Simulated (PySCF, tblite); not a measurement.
# C5H10FP: geometry, infrared bands and NMR shifts

What infrared bands and NMR shifts should C5H10FP (`CC[C@@H](C)/P=C\F`) show?

Computed with tblite 0.8.0 and PySCF 2.14.0, with density-fitted response routines of our own, on a single molecule in the gas phase. Atoms count from 0, in the outputs and in this text.

### 1 Starting geometry

17 atoms, charge 0, multiplicity 1; geometry from: force field or distance geometry start.

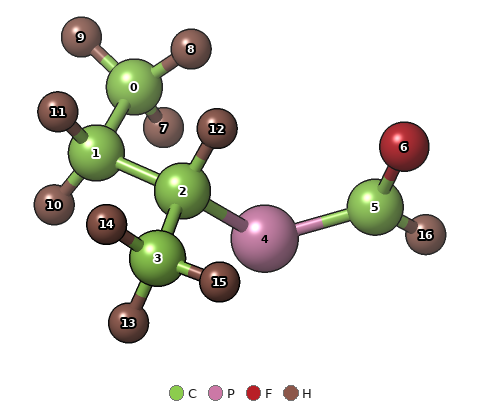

The starting geometry (carbon green, phosphorus pink, fluorine red, hydrogen brown), atoms numbered.

### 2 Relaxing the molecule with GFN2-xTB

What the job is given:

```
{"job": {"kind": "relax", "xc": "GFN2-xTB", "basis": "xTB"}, "charge": 0, "multiplicity": 1}
C     -1.238800    -1.410000     0.668100
C     -1.429600    -0.122000    -0.155900
C     -0.003400     0.349600    -0.429900
C     -0.000500     1.630800    -1.247800
P      0.990000     0.469200     1.139400
C      2.504100    -0.241600     1.208600
F      2.999800    -0.904100     0.111000
H     -0.928900    -1.150400     1.726500
H     -0.412600    -1.963800     0.204800
H     -2.144000    -2.039700     0.628900
H     -2.028500     0.578300     0.429100
H     -1.894000    -0.391000    -1.139700
H      0.452100    -0.498100    -0.995600
H     -0.377200     2.486800    -0.635700
H     -0.649100     1.466300    -2.127000
H      1.032900     1.934000    -1.519300
H      3.120600    -0.182400     2.124500
```

Command:

```sh
$ OMP_NUM_THREADS=1 python probes_run.py task.json out
```

The driver reads the jobs from task.json and runs them one after another.

**Question.** This job is followed by: GFN2-xTB harmonic vibrations, gas phase; GIAO PBE0/pcSseg-1 NMR shielding, non-relativistic, gas phase. What will the session give for the following? strongest single infrared mode (GFN2-xTB); zero-point energy (GFN2-xTB); 13C shifts against TMS (PBE0/pcSseg-1); 1H shifts against TMS (PBE0/pcSseg-1, means over atoms taken as alike); 31P shifts against H3PO4 (PBE0/pcSseg-1); 19F shifts against CFCl3 (PBE0/pcSseg-1).

As calculated:

| quantity | value |
| --- | --- |
| strongest single infrared mode (GFN2-xTB) | 1320 cm⁻¹, 108 km/mol |
| zero-point energy (GFN2-xTB) | 87.2 kcal/mol |
| 13C shifts against TMS (PBE0/pcSseg-1) | 208.7, 36.4, 32.8, 23.7, 17.7 ppm |
| 1H shifts against TMS (PBE0/pcSseg-1, means over atoms taken as alike) | 8.48, 3.23, 1.63, 1.34, 1.29, 1.09 ppm |
| 31P shifts against H3PO4 (PBE0/pcSseg-1) | 195.3 ppm |
| 19F shifts against CFCl3 (PBE0/pcSseg-1) | -40.1 ppm |

Relaxing lowered the energy by 0.708 eV in 85 steps; the close pair that moved most is C0–H7, from 1.133 to 1.091 Å. The lowest mode is slightly imaginary (14i cm⁻¹), a soft motion within the noise of the Hessian, so the minimum is not strictly shown. The strongest single mode, at 1320 cm⁻¹, moves mainly C5 and H16. GFN2-xTB is a fitted tight-binding method: band positions and strengths are rough. Its intensities can rank the bands wrongly. At PBE0/pcSseg-1: The largest span, 522 ppm, is at P4, where the paramagnetic term is -845 ppm.

Wall times with 17 atoms in the input: PBE0/pcSseg-1 NMR shielding in PySCF, 23 s, on one thread of Arm Neoverse V2. Time covers all that its run computed. The hosts were shared with other jobs, which can slow a run.
